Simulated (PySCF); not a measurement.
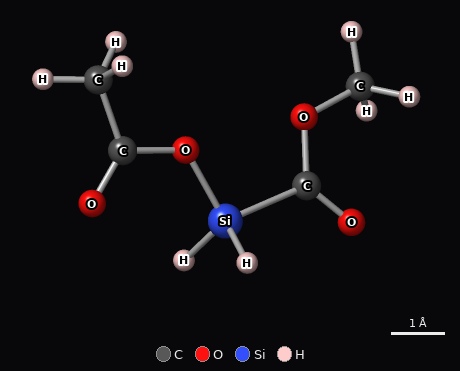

This is the input geometry for a relaxation of C4H8O4Si. Style: ball-and-stick. Shown at a tilt.

The start comes from GFN2-xTB. Its atoms were then displaced at random by about 0.01 Å.

Method: PBE0-D3(BJ)/def2-SVP geometry optimisation, gas phase in PySCF.

```xyz
17

C    -3.0025   -0.8828    0.1512
O    -1.7407   -0.2797   -0.0306
C    -1.7121    0.9278   -0.6037
O    -2.6437    1.5304   -0.9569
Si    0.0770    1.6045   -0.8423
O     0.9971    0.5719    0.0532
C     2.3457    0.6145    0.0749
C     2.9501   -0.4099    0.9796
O     2.9481    1.4257   -0.5495
H    -3.5198   -0.9738   -0.8098
H    -2.8722   -1.8284    0.6229
H    -3.6344   -0.2173    0.7882
H     0.4064    1.5658   -2.2546
H     0.1606    2.9613   -0.2757
H     2.9178   -0.0357    2.0016
H     3.9625   -0.5991    0.7050
H     2.3434   -1.3138    0.9567
```

Q: Where does the relaxation end?

A: After 13 geometry steps the energy has fallen by 5.92 kcal/mol. H17 moves most after the best rigid fit: 0.77 Å. By element the largest moves are H 0.77 Å, O 0.34 Å, C 0.28 Å, Si 0.16 Å. Near-neighbour distances that change, for instance: Si5–O6 1.648 → 1.713 Å, C3–O4 1.164 → 1.207 Å, Si5–H13 1.451 → 1.483 Å, C1–H11 1.065 → 1.096 Å. Bond angles that change, for instance: Si5–O6–C7 123.2° → 115.8°, O2–C3–Si5 113.0° → 116.5°, O2–C1–H11 109.1° → 106.2°.

Step by step:

| step | E − E(0), kcal/mol |
| --- | --- |
| 0 | 0.00 |
| 1 | -5.19 |
| 2 | -5.46 |
| 3 | -5.56 |
| 4 | -5.69 |
| 5 | -5.68 |
| 6 | -5.75 |
| 7 | -5.78 |
| 8 | -5.80 |
| 9 | -5.84 |
| 10 | -5.88 |
| 11 | -5.91 |
| 12 | -5.92 |
| 13 | -5.92 |

Final geometry:

```xyz
17

C    -3.2331   -0.7390    0.1949
O    -1.8947   -0.2666    0.1061
C    -1.7025    0.8072   -0.6600
O    -2.5864    1.3730   -1.2556
Si    0.0905    1.4646   -0.7723
O     1.0627    0.3467    0.0884
C     2.3726    0.6275    0.1346
C     3.1633   -0.3765    0.9118
O     2.8200    1.6076   -0.4080
H    -3.6144   -1.0188   -0.7981
H    -3.2063   -1.6141    0.8538
H    -3.8929    0.0354    0.6131
H     0.4596    1.5057   -2.2076
H     0.1141    2.8001   -0.1265
H     2.8253   -0.3723    1.9588
H     4.2302   -0.1341    0.8601
H     2.9755   -1.3850    0.5167
```

After the run, drawn alike:

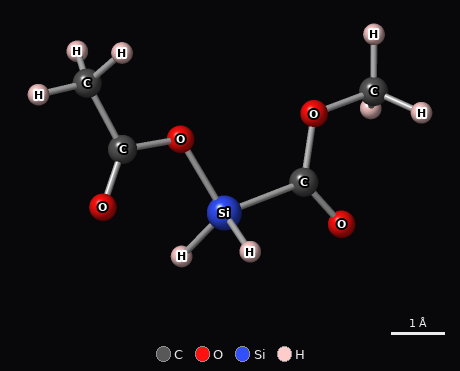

Cost: the PBE0-D3(BJ)/def2-SVP geometry optimisation behind this (17 atoms in its input) took 2.6 min on one thread of Arm Neoverse V2, with a peak memory of 0.88 GiB. The host was shared with other jobs, which can slow a run.
